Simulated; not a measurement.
# Pulling a contact apart: apex-to-apex contact, between Ir electrodes

Runs of an apex-to-apex contact, between Ir electrodes, by PBE; each point is a run of its own. Spin–orbit coupling is left out. Both spins are treated alike.

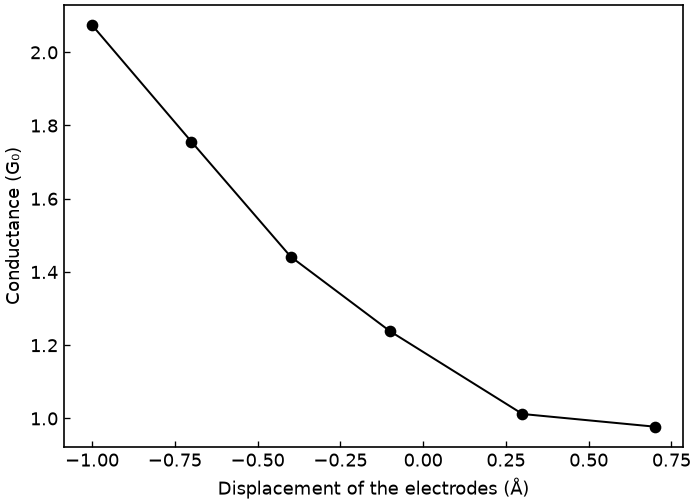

The conductance goes from 2.1 G₀ at −1.0 Å to 0.98 at 0.7 Å. Single conductances are uncertain: the largest of the program's own error estimates, for steps of the potential in the leads, reaches 52 %, and others add to it. Displacements count from the starting structure.

| Displacement of the electrodes (Å) | Conductance (G₀) |
| --- | --- |
| −1 | 2.1 |
| −0.7 | 1.8 |
| −0.4 | 1.4 |
| −0.1 | 1.2 |
| 0.3 | 1.0 |
| 0.7 | 0.98 |

Values given without a source come from calculations.

Wall times in the study that this comes from, which may hold more runs than are used here (SCF and transmission, PBE, Ir, 62 atoms, k-mesh 4×4×1, cutoff 420 eV): 6 runs, 26 to 32 min each, on 8 threads of Arm Neoverse N1, shared host.
